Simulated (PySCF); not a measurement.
## Excited-state calculation, with input and output: Si$_{2}$PH$_{7}$O

- system: Si$_{2}$PH$_{7}$O, SMILES [SiH3]O[SiH2]P
- method: TDDFT PBE0/def2-SVPD, vertical, gas phase, core orbitals frozen in the response (PySCF 2.14.0)

The geometry comes from this level: GFN2-xTB.

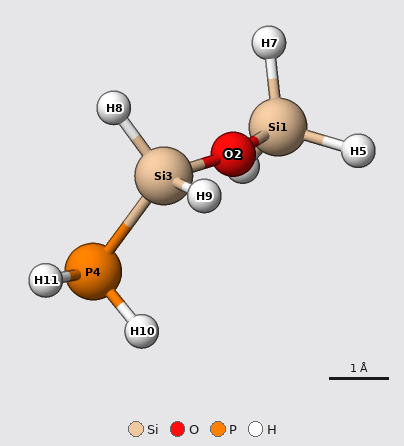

Figure 1. The structure (ball-and-stick view, seen at a tilt; atoms are numbered from 1 in the order of the input). Bond lengths as drawn: H–P 1.38 Å, H–Si 1.46 Å, O–Si 1.61 to 1.62 Å and P–Si 2.24 Å.

Key numbers

| quantity | value |
| --- | --- |
| outcome | converged |
| total energy | −999.031382 hartree |
| HOMO | −7.45 eV |
| LUMO | −0.26 eV |
| dipole moment | 0.32 D |
| mean polarisability | 82.44 a.u. |
| lowest singlet excitation | 6.07 eV |
| hardware | 1 CPU thread, shared host |
| wall time | 10 s |
| peak memory | 0.71 GiB |

Input
```
{"job": {"kind": "uv", "xc": "PBE0", "basis": "def2-SVPD", "nstates": 6, "ntriplets": 2}, "charge": 0, "multiplicity": 1}
Si    -2.090531    -0.554643     0.259956
O     -0.755104     0.302461    -0.080967
Si     0.742627     0.896405     0.029523
P      2.187712    -0.814477    -0.030331
H     -2.881632    -0.469772    -0.963968
H     -1.690747    -1.922458     0.581559
H     -2.728638     0.108377     1.394881
H      0.884507     1.573312     1.319764
H      0.826177     1.828648    -1.094860
H      2.201088    -0.940631    -1.409071
H      3.309965    -0.004551    -0.032448
```

The first line tells a small driver script what to run in PySCF; the rest is the geometry in Å.

Launch command:
```bash
OMP_NUM_THREADS=1 python <driver script> task.json out
```

The program's output
```
coarse grid: 10304 points
cycle   1  E = -998.8148255786  dE =  1.917e-01  |g| = 7.027e-01  |ddm| = 3.747e+00
cycle   2  E = -998.6080937854  dE =  2.067e-01  |g| = 1.235e+00  |ddm| = 1.826e+00
cycle   3  E = -998.9074114984  dE = -2.993e-01  |g| = 5.910e-02  |ddm| = 1.167e+00
cycle   4  E = -998.9081723418  dE = -7.608e-04  |g| = 2.633e-02  |ddm| = 1.672e-01
cycle   5  E = -998.9084203399  dE = -2.480e-04  |g| = 3.767e-03  |ddm| = 6.241e-02
cycle   6  E = -998.9084255367  dE = -5.197e-06  |g| = 7.429e-04  |ddm| = 9.285e-03
final grid: 84592 points
cycle   7  E = -999.0313753959  dE = -6.586e-06  |g| = 5.692e-03  |ddm| = 5.132e-02
cycle   8  E = -999.0313665856  dE =  8.810e-06  |g| = 8.960e-03  |ddm| = 1.351e-02
cycle   9  E = -999.0313814845  dE = -1.490e-05  |g| = 4.917e-04  |ddm| = 8.108e-03
cycle  10  E = -999.0313815598  dE = -7.533e-08  |g| = 4.837e-05  |ddm| = 1.023e-03
cycle  11  E = -999.0313815606  dE = -7.919e-10  |g| = 2.381e-05  |ddm| = 1.939e-04
```

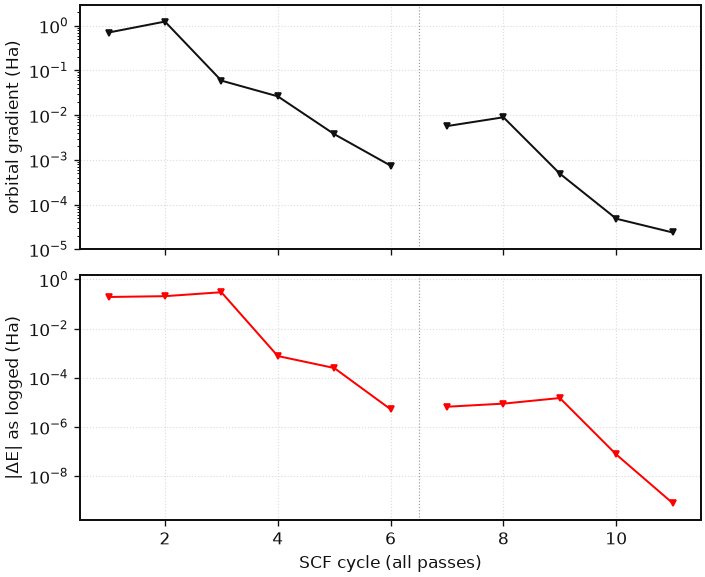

Figure 2. Convergence of the self-consistent field: orbital gradient and size of the energy change against the SCF cycle. The dotted line marks the change from a coarse to the final integration grid. The first 6 cycles use a coarse grid, the final grid takes over at cycle 7, and the field converges after 11 cycles in all.

```
converged SCF energy = -999.0313815606

Static polarisability (au): isotropic 82.438, principal 72.344 80.118 94.852

Singlet excitations
state   eV       nm        f      main configurations
  1   6.0665    204.4   0.02697   H->L 0.88
  2   6.5426    189.5   0.01061   H->L+1 0.79, H->L+2 0.12
  3   6.8522    180.9   0.01344   H->L+2 0.47, H->L+3 0.37, H->L+1 0.08
  4   6.9553    178.3   0.00719   H-1->L 0.93
  5   7.1388    173.7   0.25441   H->L+3 0.48, H->L+2 0.26
  6   7.2185    171.8   0.01690   H-2->L 0.82

Triplet excitations (Tamm-Dancoff, eV): 5.4384 5.7121
```

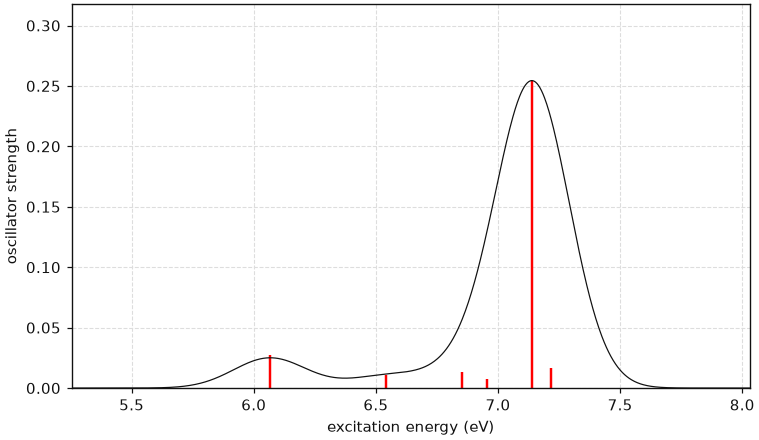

Figure 3. Computed excitations as sticks (degenerate states added up, dark ones marked on the axis), with a Gaussian envelope of 0.35 eV full width at half maximum, scaled to the tallest. Of the 6 states the lowest lies at 6.07 eV (f = 0.027); the strongest line is at 7.14 eV, or 174 nm (f = 0.254).

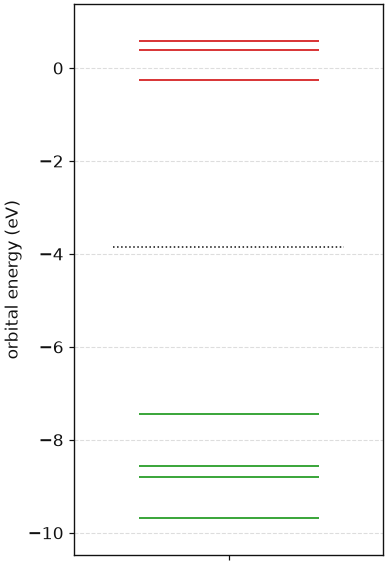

Figure 4. Orbital energies near the frontier; the dotted line parts filled from empty levels, and levels within 0.02 eV of each other stand side by side. Highest filled −7.45 eV, lowest empty −0.26 eV, 7.19 eV apart.

Hardware used: one thread of Arm Neoverse V1. The machine was shared with other jobs.
